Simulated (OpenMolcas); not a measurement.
**WF5 (SMILES [F][W]([F])([F])([F])[F]), step by step**

We compute a series of 8 runs (ROHF/ANO-RCC-MB, CASSCF(1,5)/ANO-RCC-VDZ, CASPT2(1,5)/ANO-RCC-VDZ, SC-NEVPT2(1,5)/ANO-RCC-VDZ, MC-PDFT[ftLSDA](1,5)/ANO-RCC-VDZ) of WF5. 

The calculation is run with OpenMolcas 26.06.

1 further run of the same task is left out (it didn't finish).

**1. The system as given**

WF5 has 6 atoms, charge 0, and is taken as a doublet. SMILES: `[F][W]([F])([F])([F])[F]`. Geometry: a GFN2-xTB relaxation, a rough one for these elements and not checked as a minimum.

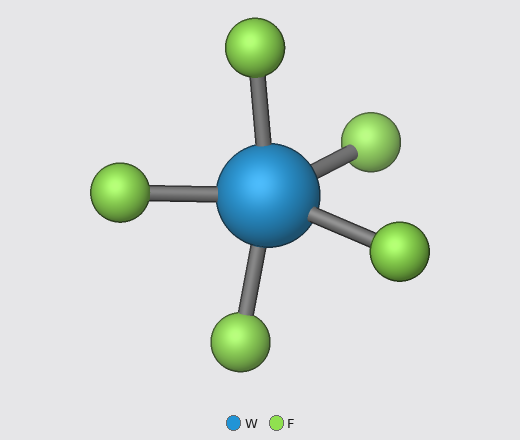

Viewed from a chosen angle; tungsten blue, fluorine green.

**2. A single-point energy at ROHF/ANO-RCC-MB (DKH2) (run 1)**

Input file step1.input:

```
* F5W Hartree-Fock
&GATEWAY
Coord
6
angstrom
W        0.096660       0.005360      -0.000050
F        0.331670      -0.258480       1.808950
F        0.363660       0.277860      -1.801350
F        1.924450      -0.004200       0.013070
F       -1.367790       1.175260      -0.311570
F       -1.348650      -1.195810       0.290950
Basis
ANO-RCC-MB
Group
NoSym
&SEWARD
&SCF
UHF
Spin
2
PrOrbitals
0
&RASSCF
FileOrb
$Project.UnaOrb
Spin
2
Nactel
1 0 0
Inactive
59
Ras2
1
OutOrbitals
Canonical
OrbListing
Few
```

The run is started by

```sh
export MOLCAS_MEM=1860
pymolcas step1.input > step1.log
```

Log, cut to the lines that bear on the results:

```text
--- Start Module: gateway ---
[...]
--- Stop Module: gateway /rc=_RC_ALL_IS_WELL_ ---
[...]
      Basis functions           68
[...]
--- Start Module: scf ---
[...]
       Convergence after  17 Iterations
[...]
::    Total SCF energy                             -16625.0989035868
[...]
      Total spin, S                                     0.5021487015
[...]
--- Stop Module: scf /rc=_RC_ALL_IS_WELL_ ---
[...]
--- Start Module: rasscf ---
[...]
      Number of active orbitals                  1
[...]
      Spin quantum number                      0.5
[...]
      Active orbitals                            1
[...]
      Number of CSFs                             1
[...]
      Number of root(s) required                 1
[...]
      Convergence after 13 iterations
[...]
      printout of CI-coefficients larger than  0.05 for root  1
      energy=  -16625.098035
      conf/sym  1     Coeff  Weight
             1  u   1.00000 1.00000
      Natural orbitals and occupation numbers for root  1
      sym 1:   1.000000
      ************************************************************************************************************************
      *                                                    Final results                                                     *
[...]
::    RASSCF root number  1 Total energy: -16625.09803520
[...]
      Total electronic charge=  119.000000
      Total            charge=   -0.000000
[...]
      Dipole Moment (debye):
      Origin of the operator (angstrom)=    0.0572    0.0032   -0.0000
                   X=  1.0542E+00               Y=  4.8657E-02               Z= -7.0046E-03           Total=  1.0554E+00
      Quadrupole Moment (debye*angstrom):
[...]
--- Stop Module: rasscf /rc=_RC_ALL_IS_WELL_ ---
[...]
```

Run time: 26 s. Hardware: 1 thread of Arm Neoverse V1, shared host; peak memory 0.45 GiB.

**3. The vertical excitations at CASSCF(1,5)/ANO-RCC-VDZ (DKH2, RICD fitting, 5 states averaged) (run 2)**

Input file step2.input:

```
* F5W CASSCF
>>> EXPORT MOLCAS_PRINT=2
&GATEWAY
Coord
6
angstrom
W        0.096660       0.005360      -0.000050
F        0.331670      -0.258480       1.808950
F        0.363660       0.277860      -1.801350
F        1.924450      -0.004200       0.013070
F       -1.367790       1.175260      -0.311570
F       -1.348650      -1.195810       0.290950
Basis=ANO-RCC-MB
Group=NoSym
&SEWARD
&RASSCF
FileOrb=$CurrDir/step1.RasOrb
Spin=2
Nactel=1 0 0
Inactive=59
Ras2=5
CIRoot=5 5 1
OrbListing=Nothing
>>> COPY $Project.RunFile RUNFIL1
>>> COPY $Project.RasOrb INPORB
&GATEWAY
Coord
6
angstrom
W        0.096660       0.005360      -0.000050
F        0.331670      -0.258480       1.808950
F        0.363660       0.277860      -1.801350
F        1.924450      -0.004200       0.013070
F       -1.367790       1.175260      -0.311570
F       -1.348650      -1.195810       0.290950
Basis=ANO-RCC-VDZ
Group=NoSym
RICD
&SEWARD
>>> COPY $Project.RunFile RUNFIL2
&EXPBAS
&RASSCF
FileOrb=$Project.ExpOrb
Spin=2
Nactel=1 0 0
Inactive=59
Ras2=5
CIRoot=5 5 1
OrbListing=Few
```

The run is started by

```sh
export MOLCAS_MEM=1860
pymolcas step2.input > step2.log
```

Log, cut to the lines that bear on the results:

```text
--- Start Module: gateway ---
[...]
--- Stop Module: gateway /rc=_RC_ALL_IS_WELL_ ---
[...]
      Basis functions           68
[...]
      Number of active orbitals                  5
[...]
      Spin quantum number                      0.5
[...]
      Active orbitals                            5
[...]
      Number of CSFs                             5
[...]
      Number of root(s) required                 5
[...]
      Convergence after 13 iterations
[...]
      printout of CI-coefficients larger than  0.05 for root  1
      energy=  -16625.095504
      conf/sym  11111     Coeff  Weight
             1  u0000   0.63556 0.40393
             2  0u000  -0.09236 0.00853
             3  00u00   0.54070 0.29235
             4  000u0  -0.54331 0.29519
[...]
      Natural orbitals and occupation numbers for root  1
      sym 1:   1.000000   0.000000   0.000000   0.000000   0.000000
      Natural orbitals and occupation numbers for root  2
      sym 1:   0.000000   1.000000  -0.000000   0.000000   0.000000
      Natural orbitals and occupation numbers for root  3
      sym 1:  -0.000000   0.000000   1.000000   0.000000   0.000000
[...]
::    RASSCF root number  1 Total energy: -16625.09550357
::    RASSCF root number  2 Total energy: -16625.05684014
[...]
      Basis functions          104
[...]
--- Start Module: expbas ---
[...]
      Convergence after 13 iterations
[...]
      Natural orbitals and occupation numbers for root  2
      sym 1:  -0.000000   1.000000  -0.000000   0.000000   0.000000
      Natural orbitals and occupation numbers for root  3
      sym 1:   0.000000   1.000000  -0.000000   0.000000   0.000000
      Natural orbitals and occupation numbers for root  4
      sym 1:   0.000000   0.000000   1.000000  -0.000000   0.000000
      Natural orbitals and occupation numbers for root  5
      sym 1:   0.000000  -0.000000  -0.000000  -0.000000   1.000000
      ************************************************************************************************************************
      *                                                    Final results                                                     *
[...]
::    RASSCF root number  2 Total energy: -16625.22749887
::    RASSCF root number  3 Total energy: -16625.21777513
::    RASSCF root number  4 Total energy: -16625.14145605
::    RASSCF root number  5 Total energy: -16625.01513928
[...]
      Total electronic charge=  119.000000
      Total            charge=   -0.000000
[...]
```

It took 67 s on 1 thread of Arm Neoverse V1, shared host; peak memory 0.61 GiB.

The roots found:

```
excited state  energy (eV)
            1        0.883
            2        1.148
            3        3.224
            4        6.662
```

[end of part 1 of 2]
